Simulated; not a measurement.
| atom | x (Å) | y (Å) | z (Å) |
| --- | --- | --- | --- |
| Al | -0.0006 | 0.0011 | 0.0003 |
| O | -0.0585 | 0.0618 | 1.9306 |
| H | -0.1048 | 0.8641 | 2.4920 |
| H | -0.0460 | -0.7061 | 2.5399 |
| O | 0.0556 | -0.0720 | -1.9297 |
| H | 0.0953 | -0.8810 | -2.4820 |
| H | 0.0487 | 0.6890 | -2.5474 |
| O | 1.9296 | 0.0773 | 0.0536 |
| H | 2.4915 | 0.1372 | 0.8546 |
| H | 2.5376 | 0.0646 | -0.7152 |
| O | -1.9306 | -0.0677 | -0.0557 |
| H | -2.5394 | -0.0703 | 0.7124 |
| H | -2.4922 | -0.1039 | -0.8584 |
| O | -0.0696 | 1.9306 | -0.0677 |
| H | 0.6949 | 2.5440 | -0.0736 |
| H | -0.8755 | 2.4877 | -0.1026 |
| O | 0.0726 | -1.9289 | 0.0696 |
| H | -0.6895 | -2.5454 | 0.0656 |
| H | 0.8807 | -2.4822 | 0.1136 |

Geometry: B3LYP-D4/def2-SVP.

Method: RKS PBE0-D4/def2-TZVP.

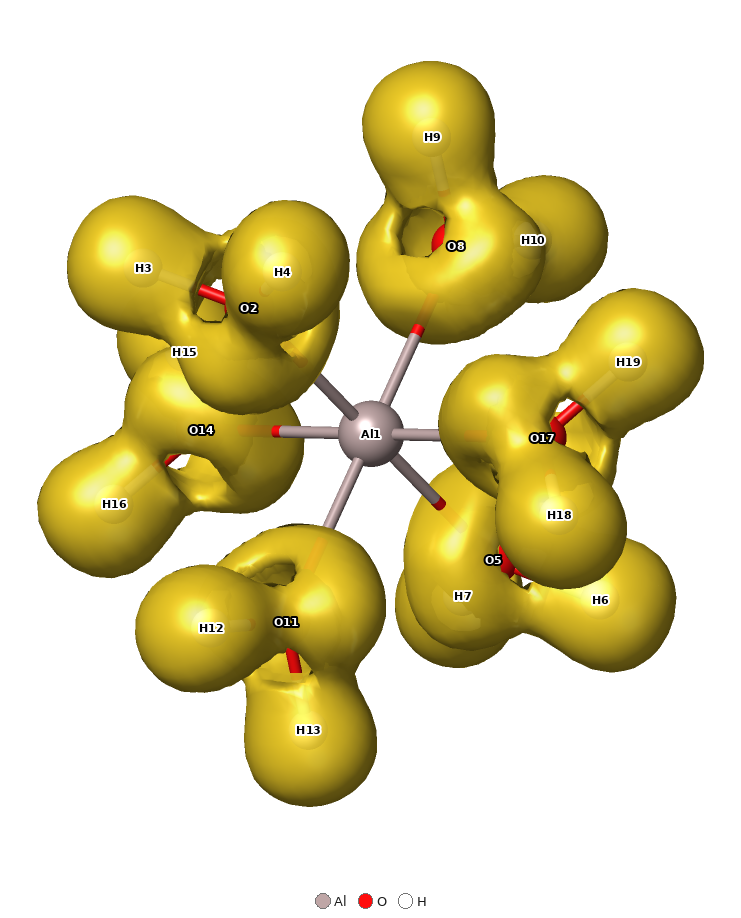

AlH12O6 (charge +3). Isosurface of the ELF at 0.8 (yellow), seen at a tilt. Only the valence region is drawn (cores and ρ < 0.01 e/Å³ removed).

**Identify the bonds, lone pairs and shells in this picture.**

At this value the surface marks out six joined regions spread over several atoms (H, O), in which their bonds and any lone pairs are merged.

Values along some short contacts:
Al–O (1.93 Å): the ELF peaks at about 0.90 between the atoms. O–H (0.98 Å): the ELF climbs to about 1 towards the hydrogen, as it does in any bond to H (a covalent bond by its length).

The PBE0-D4/def2-TZVP single point behind this (19 atoms in its input) needed 15 s (wall time) on 4 threads of Intel Xeon Platinum 8259CL. The command was `dft run in.yaml --threads 4 --pin off --events-out ev --progress --plain --max-ram 8704MiB`. The host was shared, and the program was a development build.
